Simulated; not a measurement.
SiH2ClF2: molecular dynamics (part 1 of 3)

System: SiH2ClF2, multiplicity 2.
Method: UHF/def2-SVP.

It belongs to a series of runs on one base structure; here: dynamics from the highest image of the converged band. Figures and captions count atoms from 1; the log counts them from 0 in places.

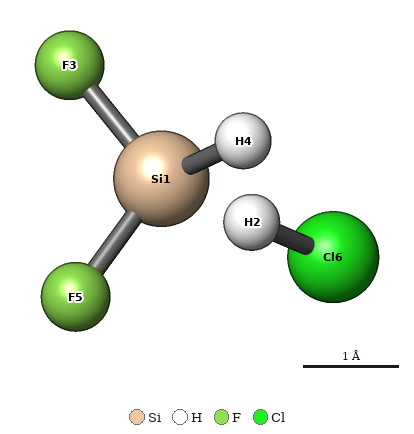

Figure 1. The structure as given in the input (ball-and-stick view, seen at a tilt; atoms are numbered from 1 in the order of the input). Bond lengths as drawn: Cl–H 1.47 Å, F–Si 1.59 Å and H–Si 1.46 Å.

## The input
```yaml
crystal:
  periodic: [false, false, false]
  atoms:
    - { symbol: Si, position_ang: [-0.012028, 0.022035, 0.011154] }
    - { symbol: H, position_ang: [0.022583, -0.036742, 1.783263] }
    - { symbol: F, position_ang: [1.488352, -0.003761, -0.51578] }
    - { symbol: H, position_ang: [-0.702363, 1.217355, -0.474246] }
    - { symbol: F, position_ang: [-0.740923, -1.29045, -0.513783] }
    - { symbol: Cl, position_ang: [0.007177, -0.014438, 3.254192] }
magnetization:
  spin_polarized: true
  initial_magnetization: 1
basis:
  gaussian: { orbitals: def2-SVP }
hamiltonian:
  xc: hf
md:
  timestep: 0.5
  n_steps: 200
  ensemble: nve
  temperature: 300.0
  initial_velocities: maxwell_boltzmann
  seed: 6107
```

Machine: 1 thread of AMD EPYC (Zen 3), 32 GiB of memory available, shared host.

Command:
```bash
dft run input.yaml --threads 1 --pin off --max-ram 2048MiB --backend cpu --events-out ev --progress --plain --runs-dir out
```

## Output
```
Engine: dft, x86_64-unknown-linux-gnu
Functional definition: HF
  exchange = exact_x
  correlation = 0
725 factors; integrals over basis functions are off by at most 3.6e-4 eV
mean field evaluation 1: about -25796.8566 eV, gradient 2.5e1 eV
mean field evaluation 2: about -25796.8759 eV, gradient 2.5e1 eV
mean field evaluation 4: about -25799.7286 eV, gradient 2.4e0 eV
mean field evaluation 8: about -25799.8187 eV, gradient 2.2e-1 eV
mean field -25799.82022396 eV, -948.1259054844 hartree, gradient 4.8e-5 eV, S^2 0.778043; 0 other end points of the search recorded, 0 dependent functions left out
the calculation of the forces begins
reference -25799.82022396 eV, -948.1259054844 hartree; 26, 25 occupied and 48, 49 virtual orbitals, 725 factors
md step     0: t =     0.00 fs  T =   300.0 K  F+E_penalty+E_count = -25799.82022396 eV  E_kin = 0.155112 eV  conserved = -25799.66511196 eV  (42 SCF iters)
these checks for a lower state are left out or cut short: starts, cluster_reference, orbital_swaps, neighbouring_geometries, increment
725 factors; integrals over basis functions are off by at most 3.9e-4 eV
mean field evaluation 16: about -25799.8212 eV, gradient 2.5e-4 eV
mean field -25799.82120659 eV, -948.1259415953 hartree, gradient 5.4e-5 eV, S^2 0.779001; 0 other end points of the search recorded, 0 dependent functions left out
the calculation of the forces begins
reference -25799.82120659 eV, -948.1259415953 hartree; 26, 25 occupied and 48, 49 virtual orbitals, 725 factors
md step     1: t =     0.50 fs  T =   301.9 K  F+E_penalty+E_count = -25799.82120659 eV  E_kin = 0.156116 eV  conserved = -25799.66509016 eV  (42 SCF iters)
[... from here on the SCF iterations and repeated set-up lines of each step are left out, up to the last step ...]
md step     2: t =     1.00 fs  T =   308.5 K  F+E_penalty+E_count = -25799.82457165 eV  E_kin = 0.159518 eV  conserved = -25799.66505393 eV  (44 SCF iters)
md step     3: t =     1.50 fs  T =   320.8 K  F+E_penalty+E_count = -25799.83088931 eV  E_kin = 0.165887 eV  conserved = -25799.66500184 eV  (44 SCF iters)
md step     4: t =     2.00 fs  T =   340.6 K  F+E_penalty+E_count = -25799.84102141 eV  E_kin = 0.176084 eV  conserved = -25799.66493709 eV  (44 SCF iters)
md step     5: t =     2.50 fs  T =   369.8 K  F+E_penalty+E_count = -25799.85608635 eV  E_kin = 0.191214 eV  conserved = -25799.66487218 eV  (44 SCF iters)
md step     6: t =     3.00 fs  T =   410.9 K  F+E_penalty+E_count = -25799.87729507 eV  E_kin = 0.212459 eV  conserved = -25799.66483600 eV  (49 SCF iters)
md step     7: t =     3.50 fs  T =   465.5 K  F+E_penalty+E_count = -25799.90555460 eV  E_kin = 0.240673 eV  conserved = -25799.66488160 eV  (44 SCF iters)
md step     8: t =     4.00 fs  T =   533.1 K  F+E_penalty+E_count = -25799.94072556 eV  E_kin = 0.275637 eV  conserved = -25799.66508852 eV  (49 SCF iters)
md step     9: t =     4.50 fs  T =   609.2 K  F+E_penalty+E_count = -25799.98051057 eV  E_kin = 0.314965 eV  conserved = -25799.66554516 eV  (61 SCF iters)
md step    10: t =     5.00 fs  T =   682.6 K  F+E_penalty+E_count = -25800.01923881 eV  E_kin = 0.352939 eV  conserved = -25799.66629956 eV  (60 SCF iters)
md step    11: t =     5.50 fs  T =   734.9 K  F+E_penalty+E_count = -25800.04727031 eV  E_kin = 0.379989 eV  conserved = -25799.66728121 eV  (59 SCF iters)
md step    12: t =     6.00 fs  T =   742.5 K  F+E_penalty+E_count = -25800.05214164 eV  E_kin = 0.383903 eV  conserved = -25799.66823900 eV  (62 SCF iters)
md step    13: t =     6.50 fs  T =   684.0 K  F+E_penalty+E_count = -25800.02239238 eV  E_kin = 0.353651 eV  conserved = -25799.66874114 eV  (62 SCF iters)
md step    14: t =     7.00 fs  T =   552.4 K  F+E_penalty+E_count = -25799.95393547 eV  E_kin = 0.285613 eV  conserved = -25799.66832277 eV  (33 SCF iters)
md step    15: t =     7.50 fs  T =   367.2 K  F+E_penalty+E_count = -25799.85663920 eV  E_kin = 0.189837 eV  conserved = -25799.66680175 eV  (36 SCF iters)
md step    16: t =     8.00 fs  T =   177.4 K  F+E_penalty+E_count = -25799.75635633 eV  E_kin = 0.091727 eV  conserved = -25799.66462908 eV  (34 SCF iters)
md step    17: t =     8.50 fs  T =    47.7 K  F+E_penalty+E_count = -25799.68754789 eV  E_kin = 0.024664 eV  conserved = -25799.66288372 eV  (139 SCF iters)
md step    18: t =     9.00 fs  T =    28.0 K  F+E_penalty+E_count = -25799.67711691 eV  E_kin = 0.014494 eV  conserved = -25799.66262265 eV  (53 SCF iters)
md step    19: t =     9.50 fs  T =   125.8 K  F+E_penalty+E_count = -25799.72904907 eV  E_kin = 0.065035 eV  conserved = -25799.66401444 eV  (37 SCF iters)
md step    20: t =    10.00 fs  T =   301.3 K  F+E_penalty+E_count = -25799.82199036 eV  E_kin = 0.155802 eV  conserved = -25799.66618799 eV  (36 SCF iters)
md step    21: t =    10.50 fs  T =   491.0 K  F+E_penalty+E_count = -25799.92184053 eV  E_kin = 0.253861 eV  conserved = -25799.66797907 eV  (34 SCF iters)
md step    22: t =    11.00 fs  T =   638.8 K  F+E_penalty+E_count = -25799.99900130 eV  E_kin = 0.330275 eV  conserved = -25799.66872669 eV  (31 SCF iters)
md step    23: t =    11.50 fs  T =   716.2 K  F+E_penalty+E_count = -25800.03877092 eV  E_kin = 0.370314 eV  conserved = -25799.66845703 eV  (31 SCF iters)
md step    24: t =    12.00 fs  T =   723.6 K  F+E_penalty+E_count = -25800.04169450 eV  E_kin = 0.374105 eV  conserved = -25799.66758941 eV  (31 SCF iters)
md step    25: t =    12.50 fs  T =   679.2 K  F+E_penalty+E_count = -25800.01777062 eV  E_kin = 0.351186 eV  conserved = -25799.66658459 eV  (58 SCF iters)
md step    26: t =    13.00 fs  T =   607.2 K  F+E_penalty+E_count = -25799.97969774 eV  E_kin = 0.313947 eV  conserved = -25799.66575065 eV  (60 SCF iters)
md step    27: t =    13.50 fs  T =   528.0 K  F+E_penalty+E_count = -25799.93822280 eV  E_kin = 0.273017 eV  conserved = -25799.66520629 eV  (44 SCF iters)
md step    28: t =    14.00 fs  T =   455.2 K  F+E_penalty+E_count = -25799.90026445 eV  E_kin = 0.235332 eV  conserved = -25799.66493202 eV  (62 SCF iters)
md step    29: t =    14.50 fs  T =   395.0 K  F+E_penalty+E_count = -25799.86908094 eV  E_kin = 0.204234 eV  conserved = -25799.66484690 eV  (44 SCF iters)
md step    30: t =    15.00 fs  T =   349.1 K  F+E_penalty+E_count = -25799.84536563 eV  E_kin = 0.180499 eV  conserved = -25799.66486679 eV  (43 SCF iters)
md step    31: t =    15.50 fs  T =   316.2 K  F+E_penalty+E_count = -25799.82841855 eV  E_kin = 0.163488 eV  conserved = -25799.66493089 eV  (44 SCF iters)
md step    32: t =    16.00 fs  T =   294.0 K  F+E_penalty+E_count = -25799.81700169 eV  E_kin = 0.151998 eV  conserved = -25799.66500348 eV  (45 SCF iters)
md step    33: t =    16.50 fs  T =   280.0 K  F+E_penalty+E_count = -25799.80983432 eV  E_kin = 0.144767 eV  conserved = -25799.66506749 eV  (45 SCF iters)
md step    34: t =    17.00 fs  T =   272.1 K  F+E_penalty+E_count = -25799.80582337 eV  E_kin = 0.140706 eV  conserved = -25799.66511711 eV  (43 SCF iters)
md step    35: t =    17.50 fs  T =   268.8 K  F+E_penalty+E_count = -25799.80414004 eV  E_kin = 0.138989 eV  conserved = -25799.66515114 eV  (42 SCF iters)
md step    36: t =    18.00 fs  T =   268.9 K  F+E_penalty+E_count = -25799.80422583 eV  E_kin = 0.139055 eV  conserved = -25799.66517041 eV  (42 SCF iters)
md step    37: t =    18.50 fs  T =   271.9 K  F+E_penalty+E_count = -25799.80577117 eV  E_kin = 0.140594 eV  conserved = -25799.66517674 eV  (42 SCF iters)
md step    38: t =    19.00 fs  T =   277.6 K  F+E_penalty+E_count = -25799.80868611 eV  E_kin = 0.143514 eV  conserved = -25799.66517233 eV  (43 SCF iters)
md step    39: t =    19.50 fs  T =   286.1 K  F+E_penalty+E_count = -25799.81306715 eV  E_kin = 0.147907 eV  conserved = -25799.66516012 eV  (40 SCF iters)
md step    40: t =    20.00 fs  T =   297.9 K  F+E_penalty+E_count = -25799.81915261 eV  E_kin = 0.154007 eV  conserved = -25799.66514521 eV  (41 SCF iters)
md step    41: t =    20.50 fs  T =   313.5 K  F+E_penalty+E_count = -25799.82724963 eV  E_kin = 0.162113 eV  conserved = -25799.66513700 eV  (40 SCF iters)
md step    42: t =    21.00 fs  T =   333.5 K  F+E_penalty+E_count = -25799.83760571 eV  E_kin = 0.172456 eV  conserved = -25799.66514936 eV  (39 SCF iters)
md step    43: t =    21.50 fs  T =   357.8 K  F+E_penalty+E_count = -25799.85020493 eV  E_kin = 0.185001 eV  conserved = -25799.66520353 eV  (40 SCF iters)
md step    44: t =    22.00 fs  T =   385.2 K  F+E_penalty+E_count = -25799.86447128 eV  E_kin = 0.199147 eV  conserved = -25799.66532428 eV  (39 SCF iters)
md step    45: t =    22.50 fs  T =   412.7 K  F+E_penalty+E_count = -25799.87892565 eV  E_kin = 0.213395 eV  conserved = -25799.66553111 eV  (38 SCF iters)
md step    46: t =    23.00 fs  T =   435.4 K  F+E_penalty+E_count = -25799.89093611 eV  E_kin = 0.225117 eV  conserved = -25799.66581939 eV  (38 SCF iters)
md step    47: t =    23.50 fs  T =   446.2 K  F+E_penalty+E_count = -25799.89683886 eV  E_kin = 0.230704 eV  conserved = -25799.66613517 eV  (38 SCF iters)
md step    48: t =    24.00 fs  T =   437.9 K  F+E_penalty+E_count = -25799.89278375 eV  E_kin = 0.226422 eV  conserved = -25799.66636144 eV  (38 SCF iters)
md step    49: t =    24.50 fs  T =   406.4 K  F+E_penalty+E_count = -25799.87648291 eV  E_kin = 0.210142 eV  conserved = -25799.66634138 eV  (37 SCF iters)
md step    50: t =    25.00 fs  T =   354.9 K  F+E_penalty+E_count = -25799.84944605 eV  E_kin = 0.183478 eV  conserved = -25799.66596784 eV  (38 SCF iters)
md step    51: t =    25.50 fs  T =   296.0 K  F+E_penalty+E_count = -25799.81836161 eV  E_kin = 0.153053 eV  conserved = -25799.66530898 eV  (38 SCF iters)
md step    52: t =    26.00 fs  T =   249.9 K  F+E_penalty+E_count = -25799.79384544 eV  E_kin = 0.129186 eV  conserved = -25799.66465947 eV  (38 SCF iters)
md step    53: t =    26.50 fs  T =   235.1 K  F+E_penalty+E_count = -25799.78597259 eV  E_kin = 0.121579 eV  conserved = -25799.66439336 eV  (31 SCF iters)
md step    54: t =    27.00 fs  T =   259.4 K  F+E_penalty+E_count = -25799.79880245 eV  E_kin = 0.134118 eV  conserved = -25799.66468427 eV  (30 SCF iters)
md step    55: t =    27.50 fs  T =   314.3 K  F+E_penalty+E_count = -25799.82788009 eV  E_kin = 0.162523 eV  conserved = -25799.66535749 eV  (38 SCF iters)
md step    56: t =    28.00 fs  T =   380.5 K  F+E_penalty+E_count = -25799.86277163 eV  E_kin = 0.196732 eV  conserved = -25799.66603977 eV  (38 SCF iters)
md step    57: t =    28.50 fs  T =   437.3 K  F+E_penalty+E_count = -25799.89255308 eV  E_kin = 0.226115 eV  conserved = -25799.66643790 eV  (38 SCF iters)
md step    58: t =    29.00 fs  T =   471.6 K  F+E_penalty+E_count = -25799.91029158 eV  E_kin = 0.243811 eV  conserved = -25799.66648101 eV  (38 SCF iters)
md step    59: t =    29.50 fs  T =   479.8 K  F+E_penalty+E_count = -25799.91435088 eV  E_kin = 0.248081 eV  conserved = -25799.66627018 eV  (38 SCF iters)
md step    60: t =    30.00 fs  T =   466.4 K  F+E_penalty+E_count = -25799.90709390 eV  E_kin = 0.241138 eV  conserved = -25799.66595592 eV  (39 SCF iters)
md step    61: t =    30.50 fs  T =   439.2 K  F+E_penalty+E_count = -25799.89271429 eV  E_kin = 0.227061 eV  conserved = -25799.66565299 eV  (40 SCF iters)
md step    62: t =    31.00 fs  T =   406.3 K  F+E_penalty+E_count = -25799.87549324 eV  E_kin = 0.210077 eV  conserved = -25799.66541587 eV  (40 SCF iters)
md step    63: t =    31.50 fs  T =   374.5 K  F+E_penalty+E_count = -25799.85890583 eV  E_kin = 0.193653 eV  conserved = -25799.66525259 eV  (41 SCF iters)
md step    64: t =    32.00 fs  T =   348.7 K  F+E_penalty+E_count = -25799.84542394 eV  E_kin = 0.180277 eV  conserved = -25799.66514712 eV  (42 SCF iters)
md step    65: t =    32.50 fs  T =   331.9 K  F+E_penalty+E_count = -25799.83669646 eV  E_kin = 0.171619 eV  conserved = -25799.66507786 eV  (34 SCF iters)
md step    66: t =    33.00 fs  T =   326.5 K  F+E_penalty+E_count = -25799.83383557 eV  E_kin = 0.168808 eV  conserved = -25799.66502785 eV  (33 SCF iters)
md step    67: t =    33.50 fs  T =   333.9 K  F+E_penalty+E_count = -25799.83764835 eV  E_kin = 0.172658 eV  conserved = -25799.66499027 eV  (33 SCF iters)
md step    68: t =    34.00 fs  T =   355.4 K  F+E_penalty+E_count = -25799.84872879 eV  E_kin = 0.183758 eV  conserved = -25799.66497114 eV  (33 SCF iters)
md step    69: t =    34.50 fs  T =   391.4 K  F+E_penalty+E_count = -25799.86736640 eV  E_kin = 0.202375 eV  conserved = -25799.66499148 eV  (34 SCF iters)
md step    70: t =    35.00 fs  T =   441.3 K  F+E_penalty+E_count = -25799.89324345 eV  E_kin = 0.228157 eV  conserved = -25799.66508659 eV  (41 SCF iters)
md step    71: t =    35.50 fs  T =   502.2 K  F+E_penalty+E_count = -25799.92493255 eV  E_kin = 0.259632 eV  conserved = -25799.66530018 eV  (39 SCF iters)
md step    72: t =    36.00 fs  T =   567.9 K  F+E_penalty+E_count = -25799.95929978 eV  E_kin = 0.293635 eV  conserved = -25799.66566524 eV  (40 SCF iters)
md step    73: t =    36.50 fs  T =   628.5 K  F+E_penalty+E_count = -25799.99110686 eV  E_kin = 0.324938 eV  conserved = -25799.66616902 eV  (39 SCF iters)
md step    74: t =    37.00 fs  T =   670.4 K  F+E_penalty+E_count = -25800.01333430 eV  E_kin = 0.346626 eV  conserved = -25799.66670843 eV  (39 SCF iters)
md step    75: t =    37.50 fs  T =   680.4 K  F+E_penalty+E_count = -25800.01885368 eV  E_kin = 0.351786 eV  conserved = -25799.66706718 eV  (37 SCF iters)
md step    76: t =    38.00 fs  T =   651.3 K  F+E_penalty+E_count = -25800.00370494 eV  E_kin = 0.336735 eV  conserved = -25799.66697002 eV  (37 SCF iters)
md step    77: t =    38.50 fs  T =   589.5 K  F+E_penalty+E_count = -25799.97103494 eV  E_kin = 0.304772 eV  conserved = -25799.66626253 eV  (37 SCF iters)
md step    78: t =    39.00 fs  T =   518.0 K  F+E_penalty+E_count = -25799.93297660 eV  E_kin = 0.267828 eV  conserved = -25799.66514879 eV  (37 SCF iters)
md step    79: t =    39.50 fs  T =   469.9 K  F+E_penalty+E_count = -25799.90716591 eV  E_kin = 0.242936 eV  conserved = -25799.66422954 eV  (37 SCF iters)
md step    80: t =    40.00 fs  T =   471.1 K  F+E_penalty+E_count = -25799.90771267 eV  E_kin = 0.243595 eV  conserved = -25799.66411813 eV  (30 SCF iters)
md step    81: t =    40.50 fs  T =   524.9 K  F+E_penalty+E_count = -25799.93630184 eV  E_kin = 0.271400 eV  conserved = -25799.66490146 eV  (38 SCF iters)
md step    82: t =    41.00 fs  T =   609.0 K  F+E_penalty+E_count = -25799.98095612 eV  E_kin = 0.314899 eV  conserved = -25799.66605757 eV  (37 SCF iters)
md step    83: t =    41.50 fs  T =   689.8 K  F+E_penalty+E_count = -25800.02359851 eV  E_kin = 0.356667 eV  conserved = -25799.66693165 eV  (38 SCF iters)
md step    84: t =    42.00 fs  T =   740.0 K  F+E_penalty+E_count = -25800.04981226 eV  E_kin = 0.382608 eV  conserved = -25799.66720454 eV  (39 SCF iters)
md step    85: t =    42.50 fs  T =   748.6 K  F+E_penalty+E_count = -25800.05400609 eV  E_kin = 0.387055 eV  conserved = -25799.66695095 eV  (39 SCF iters)
md step    86: t =    43.00 fs  T =   720.1 K  F+E_penalty+E_count = -25800.03876946 eV  E_kin = 0.372344 eV  conserved = -25799.66642558 eV  (39 SCF iters)
md step    87: t =    43.50 fs  T =   668.1 K  F+E_penalty+E_count = -25800.01128696 eV  E_kin = 0.345426 eV  conserved = -25799.66586115 eV  (40 SCF iters)
md step    88: t =    44.00 fs  T =   608.1 K  F+E_penalty+E_count = -25799.97981128 eV  E_kin = 0.314422 eV  conserved = -25799.66538908 eV  (41 SCF iters)
md step    89: t =    44.50 fs  T =   554.1 K  F+E_penalty+E_count = -25799.95151945 eV  E_kin = 0.286469 eV  conserved = -25799.66505071 eV  (41 SCF iters)
md step    90: t =    45.00 fs  T =   516.2 K  F+E_penalty+E_count = -25799.93171013 eV  E_kin = 0.266872 eV  conserved = -25799.66483857 eV  (35 SCF iters)
```

Run time: the run behind this (6 atoms in its input) needed 5.6 min on one thread of AMD EPYC 7R43 (Zen 3). The machine was shared with other jobs. The program was a development build.
